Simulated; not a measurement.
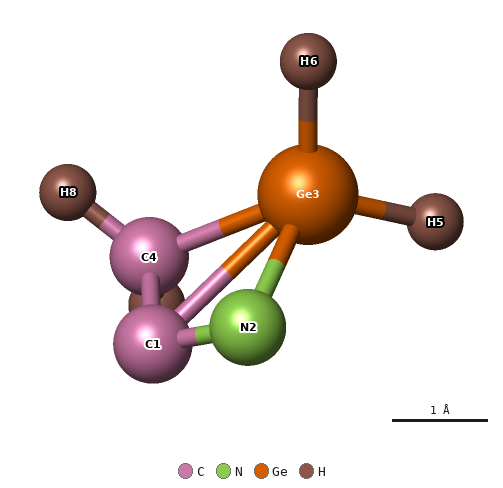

*The input geometry (ball-and-stick view, seen at a tilt; atoms are numbered from 1 in the order of the input). Sticks mark near contacts.*

Bond lengths as drawn: C–C 1.51 Å, C–Ge 1.98 to 2.30 Å, C–H 1.09 Å, C–N 1.28 Å, Ge–H 1.54 Å and Ge–N 1.91 Å.

**C2H4GeN: geometry relaxation**

The run: geometry relaxation of C2H4GeN, multiplicity 2. Method and program: B3LYP/def2-SVP, UKS.

Figures and captions count atoms from 1; the log counts them from 0 in places.

What the program printed
```
The last accepted step is kept in runs//last_step.txt (removed where the run ends without a failure and the disk answers)
Functional definition: B3LYP
  name "B3LYP"
  parameter a0 = 0.2
  parameter ax = 0.72
  parameter ac = 0.81
  exchange = (1 - a0 - ax)*slater_x + ax*b88_x + a0*exact_x
  correlation = (1 - ac)*vwn_rpa_c + ac*lyp_c
1051 factors; integrals over basis functions are off by at most 3.2e-4 eV
mean field evaluation 1: about -60128.5882 eV, gradient 3.9e1 eV
mean field evaluation 2: about -60115.2533 eV, gradient 6.3e1 eV
mean field evaluation 4: about -60135.3661 eV, gradient 6.4e0 eV
mean field evaluation 8: about -60135.5903 eV, gradient 1.0e-1 eV
mean field evaluation 16: about -60135.5906 eV, gradient 4.8e-4 eV
mean field -60135.59058759 eV, -2209.9421927267 hartree, gradient 5.3e-5 eV, S^2 0.754207; 0 other end points of the search recorded, 0 dependent functions left out
the calculation of the forces begins
reference -60135.59081692 eV, -2209.9422011545 hartree; 28, 27 occupied and 66, 67 virtual orbitals, 1051 factors
relax step   1: F+E_penalty+E_count = -60135.59058759 eV  Δ(F+E_penalty+E_count) = +0.000e0 eV  max|allowed force component| = 2.248e0 eV/Å  Δτ_max = 0.0000 Å  (33 SCF iters, accepted)
these checks for a lower state are left out or cut short: starts, cluster_reference, orbital_swaps, neighbouring_geometries, increment
1051 factors; integrals over basis functions are off by at most 3.2e-4 eV
mean field -60135.65045230 eV, -2209.9443927142 hartree, gradient 2.2e-5 eV, S^2 0.753990; 0 other end points of the search recorded, 0 dependent functions left out
the calculation of the forces begins
reference -60135.65068269 eV, -2209.9444011807 hartree; 28, 27 occupied and 66, 67 virtual orbitals, 1051 factors
relax step   2: F+E_penalty+E_count = -60135.65045230 eV  Δ(F+E_penalty+E_count) = -5.986e-2 eV  max|allowed force component| = 6.261e-1 eV/Å  Δτ_max = 0.0362 Å  (37 SCF iters, accepted)
these checks for a lower state are left out or cut short: starts, cluster_reference, orbital_swaps, neighbouring_geometries, increment
1051 factors; integrals over basis functions are off by at most 3.3e-4 eV
mean field evaluation 32: about -60135.6603 eV, gradient 1.5e-4 eV
mean field -60135.66031299 eV, -2209.9447550877 hartree, gradient 1.8e-5 eV, S^2 0.754016; 0 other end points of the search recorded, 0 dependent functions left out
the calculation of the forces begins
reference -60135.66054377 eV, -2209.9447635688 hartree; 28, 27 occupied and 66, 67 virtual orbitals, 1051 factors
relax step   3: F+E_penalty+E_count = -60135.66031299 eV  Δ(F+E_penalty+E_count) = -9.861e-3 eV  max|allowed force component| = 9.923e-2 eV/Å  Δτ_max = 0.0217 Å  (35 SCF iters, accepted)
these checks for a lower state are left out or cut short: starts, cluster_reference, orbital_swaps, neighbouring_geometries, increment
1051 factors; integrals over basis functions are off by at most 3.3e-4 eV
mean field -60135.66078103 eV, -2209.9447722881 hartree, gradient 2.3e-5 eV, S^2 0.754068; 0 other end points of the search recorded, 0 dependent functions left out
the calculation of the forces begins
reference -60135.66101192 eV, -2209.9447807730 hartree; 28, 27 occupied and 66, 67 virtual orbitals, 1051 factors
relax step   4: F+E_penalty+E_count = -60135.66078103 eV  Δ(F+E_penalty+E_count) = -4.680e-4 eV  max|allowed force component| = 2.439e-2 eV/Å  Δτ_max = 0.0050 Å  (31 SCF iters, accepted)
these checks for a lower state are left out or cut short: starts, cluster_reference, orbital_swaps, neighbouring_geometries, increment
1051 factors; integrals over basis functions are off by at most 3.3e-4 eV
mean field -60135.66079901 eV, -2209.9447729487 hartree, gradient 3.0e-5 eV, S^2 0.754068; 0 other end points of the search recorded, 0 dependent functions left out
the calculation of the forces begins
reference -60135.66102990 eV, -2209.9447814337 hartree; 28, 27 occupied and 66, 67 virtual orbitals, 1051 factors
relax step   5: F+E_penalty+E_count = -60135.66079901 eV  Δ(F+E_penalty+E_count) = -1.797e-5 eV  max|allowed force component| = 1.105e-2 eV/Å  Δτ_max = 0.0006 Å  (26 SCF iters, accepted)
these checks for a lower state are left out or cut short: starts, cluster_reference, orbital_swaps, neighbouring_geometries, increment
1051 factors; integrals over basis functions are off by at most 3.3e-4 eV
mean field -60135.66080260 eV, -2209.9447730808 hartree, gradient 2.5e-5 eV, S^2 0.754071; 0 other end points of the search recorded, 0 dependent functions left out
the calculation of the forces begins
reference -60135.66103350 eV, -2209.9447815661 hartree; 28, 27 occupied and 66, 67 virtual orbitals, 1051 factors
relax step   6: F+E_penalty+E_count = -60135.66080260 eV  Δ(F+E_penalty+E_count) = -3.596e-6 eV  max|allowed force component| = 1.099e-3 eV/Å  Δτ_max = 0.0004 Å  (26 SCF iters, accepted)
1051 factors; integrals over basis functions are off by at most 3.3e-4 eV
mean field evaluation 64: about -60135.6608 eV, gradient 1.3e-3 eV
```

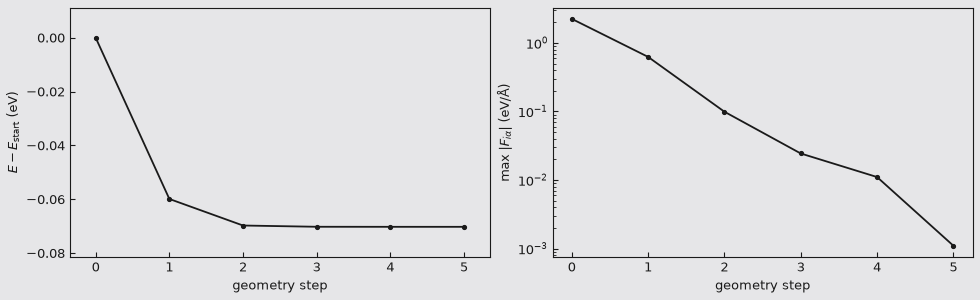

*Progress of the relaxation, step by step (the first geometry is step 0 here and step 1 in the log).*

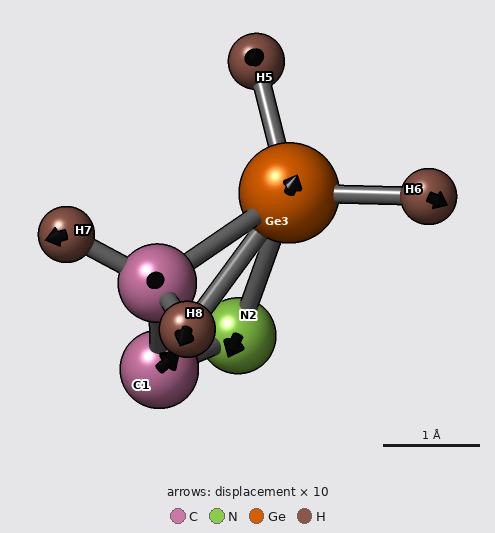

*The starting structure with the displacements as black arrows, magnified 10 times (ball-and-stick view, seen at a tilt). The two geometries are laid on each other by the best rigid fit.*

Over 5 geometry steps the energy falls by 0.070 eV. Largest force component: 2.2 eV/Å at the start, 0.0011 eV/Å at the end. The largest move after the best rigid fit is that of C1, 0.032 Å. By element the largest moves are C 0.032 Å, N 0.029 Å, H 0.024 Å, Ge 0.024 Å. Distances before and after: N2–Ge3 1.910 → 1.962 Å, C1–N2 1.278 → 1.248 Å, Ge3–C4 1.983 → 2.002 Å, C1–C4 1.512 → 1.528 Å. Among the angles that change: N2–C1–C4 114.8° → 118.2°, N2–C1–Ge3 56.3° → 58.9°. (Atoms are counted from 1 in the order of the input.)

```
mean field -60135.66080260 eV, -2209.9447730808 hartree, gradient 2.5e-5 eV, S^2 0.754071; 1 other end points of the search recorded, 0 dependent functions left out
the calculation of the forces begins
reference -60135.66103350 eV, -2209.9447815661 hartree; 28, 27 occupied and 66, 67 virtual orbitals, 1051 factors
Total energy: -60135.66103350 eV, -2209.9447815661 hartree
Atom 0 at    -0.161514    -0.535773    -1.062260 Å, force    -0.000388     0.000419     0.001028 eV/Å
Atom 1 at     1.034008    -0.194652    -1.167297 Å, force     0.000991    -0.000225    -0.001099 eV/Å
Atom 2 at     0.905574     0.570784     0.634619 Å, force     0.000063    -0.000282    -0.000825 eV/Å
Atom 3 at    -0.899528    -0.195716     0.231775 Å, force     0.000130     0.000213     0.000652 eV/Å
Atom 4 at     1.064360     2.107402     0.672868 Å, force    -0.000547     0.000165     0.000108 eV/Å
Atom 5 at     1.794209    -0.140480     1.679753 Å, force    -0.000464    -0.000290     0.000302 eV/Å
Atom 6 at    -1.742039     0.497690     0.095968 Å, force     0.000179    -0.000159    -0.000002 eV/Å
Atom 7 at    -1.231071    -1.076155     0.800973 Å, force     0.000036     0.000159    -0.000163 eV/Å
Dipole moment:    -0.218065     0.201204     0.607240 e Å
```

Trajectory as extended XYZ (Å, eV, eV/Å), 6 frames, from step=1 to step=6
```
8
Properties=species:S:1:pos:R:3:forces:R:3 step=1 energy=-60135.59059
C    -0.1868   -0.5497   -1.0751    2.2480   0.7336   0.0099
N     1.0359   -0.1825   -1.1415   -1.5220  -0.8598  -0.8171
Ge    0.9039    0.5606    0.6130   -0.0357   0.1948   0.4634
C    -0.8854   -0.1971    0.2185   -0.4153   0.0216   0.3468
H     1.0565    2.0891    0.6841    0.0021   0.1116  -0.0715
H     1.7760   -0.1270    1.6767    0.0727  -0.1069   0.0261
H    -1.7205    0.4974    0.1070   -0.2428   0.1618  -0.0723
H    -1.2156   -1.0577    0.8037   -0.1070  -0.2568   0.1149
8
Properties=species:S:1:pos:R:3:forces:R:3 step=2 energy=-60135.65045
C    -0.1602   -0.5331   -1.0571    0.6261   0.1559  -0.1065
N     1.0442   -0.1818   -1.1460   -0.5279  -0.3215  -0.3343
Ge    0.9042    0.5664    0.6258    0.0468   0.1677   0.3403
C    -0.8968   -0.1940    0.2336   -0.1659  -0.0227   0.0699
H     1.0608    2.1017    0.6615    0.0039   0.0157   0.0113
H     1.7909   -0.1470    1.6687    0.0084   0.0014   0.0176
H    -1.7435    0.4927    0.0994   -0.0141   0.0584  -0.0246
H    -1.2355   -1.0719    0.8004    0.0226  -0.0551   0.0262
8
Properties=species:S:1:pos:R:3:forces:R:3 step=3 energy=-60135.66031
C    -0.1594   -0.5348   -1.0618   -0.0634  -0.0213  -0.0004
N     1.0356   -0.1923   -1.1630    0.0582  -0.0188  -0.0852
Ge    0.9053    0.5693    0.6314    0.0209   0.0507   0.0992
C    -0.8986   -0.1951    0.2326   -0.0583  -0.0162   0.0044
H     1.0634    2.1057    0.6710    0.0011   0.0029  -0.0018
H     1.7929   -0.1414    1.6775    0.0029  -0.0022   0.0007
H    -1.7429    0.4972    0.0972    0.0215  -0.0046  -0.0054
H    -1.2324   -1.0756    0.8016    0.0172   0.0095  -0.0116
8
Properties=species:S:1:pos:R:3:forces:R:3 step=4 energy=-60135.66078
C    -0.1613   -0.5360   -1.0628    0.0192   0.0145   0.0166
N     1.0345   -0.1944   -1.1673   -0.0244  -0.0075   0.0026
Ge    0.9054    0.5708    0.6347    0.0047   0.0005  -0.0040
C    -0.8992   -0.1953    0.2323   -0.0093  -0.0110  -0.0156
H     1.0642    2.1074    0.6726   -0.0005  -0.0009   0.0009
H     1.7942   -0.1408    1.6796   -0.0012   0.0007  -0.0001
H    -1.7424    0.4974    0.0961    0.0064   0.0006   0.0004
H    -1.2315   -1.0760    0.8011    0.0052   0.0030  -0.0008
8
Properties=species:S:1:pos:R:3:forces:R:3 step=5 energy=-60135.66080
C    -0.1614   -0.5358   -1.0627   -0.0047   0.0026   0.0111
N     1.0342   -0.1947   -1.1674    0.0018   0.0007  -0.0015
Ge    0.9055    0.5708    0.6346    0.0018  -0.0008  -0.0011
C    -0.8993   -0.1956    0.2320   -0.0013  -0.0029  -0.0080
H     1.0640    2.1074    0.6728    0.0000   0.0000   0.0001
H     1.7939   -0.1407    1.6797    0.0002   0.0002   0.0003
H    -1.7419    0.4978    0.0963    0.0010  -0.0005  -0.0003
H    -1.2310   -1.0761    0.8011    0.0011   0.0007  -0.0006
8
Properties=species:S:1:pos:R:3:forces:R:3 step=6 energy=-60135.66080
C    -0.1615   -0.5358   -1.0623   -0.0004   0.0004   0.0010
N     1.0340   -0.1947   -1.1673    0.0010  -0.0002  -0.0011
Ge    0.9056    0.5708    0.6346    0.0001  -0.0003  -0.0008
C    -0.8995   -0.1957    0.2318    0.0001   0.0002   0.0007
H     1.0644    2.1074    0.6729   -0.0005   0.0002   0.0001
H     1.7942   -0.1405    1.6798   -0.0005  -0.0003   0.0003
H    -1.7420    0.4977    0.0960    0.0002  -0.0002   0.0000
H    -1.2311   -1.0762    0.8010    0.0000   0.0002  -0.0002
```

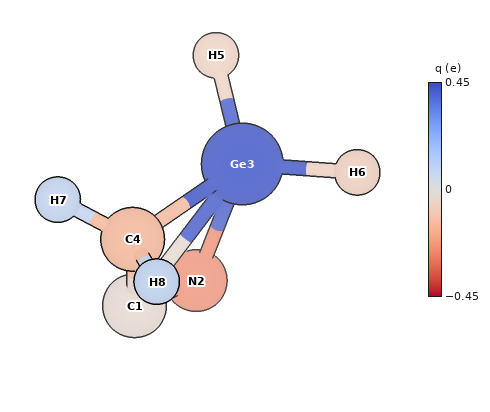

*Mulliken charges, as the colour of each atom (ball-and-stick view, seen at a tilt; atoms are numbered from 1 in the order of the input).*

By element: C −0.13 to −0.03, N −0.26, Ge +0.43 and H −0.07 to +0.07 e.

The run was set up as follows.

Input file
```yaml
crystal:
  periodic: [false, false, false]
  atoms:
    - {symbol: C, position_ang: [-0.186800, -0.549700, -1.075100]}
    - {symbol: N, position_ang: [1.035900, -0.182500, -1.141500]}
    - {symbol: Ge, position_ang: [0.903900, 0.560600, 0.613000]}
    - {symbol: C, position_ang: [-0.885400, -0.197100, 0.218500]}
    - {symbol: H, position_ang: [1.056500, 2.089100, 0.684100]}
    - {symbol: H, position_ang: [1.776000, -0.127000, 1.676700]}
    - {symbol: H, position_ang: [-1.720500, 0.497400, 0.107000]}
    - {symbol: H, position_ang: [-1.215600, -1.057700, 0.803700]}
basis:
  gaussian:
    orbitals: def2-SVP
magnetization:
  spin_polarized: true
  initial_magnetization: 1
hamiltonian:
  xc: {name: B3LYP}
relax: {}
```

Run as:
```bash
dft run input.yaml --threads 1 --pin off --max-ram 3480MiB --events-out events.jsonl --progress --plain --runs-dir runs
```

Key numbers

| quantity | value |
| --- | --- |
| outcome | converged |
| total energy | −2209.944782 hartree |
| basis functions | 94 |
| largest force | 0.001 eV/Å |
| ⟨S²⟩ | 0.754 |
| SCF solution under orbital rotations | stable |
| dipole moment | 3.25 D |
| hardware | 1 thread of Arm Neoverse V1, 24 GiB of memory available, shared host |
| wall time | 44 s |
| peak memory | 0.28 GiB |
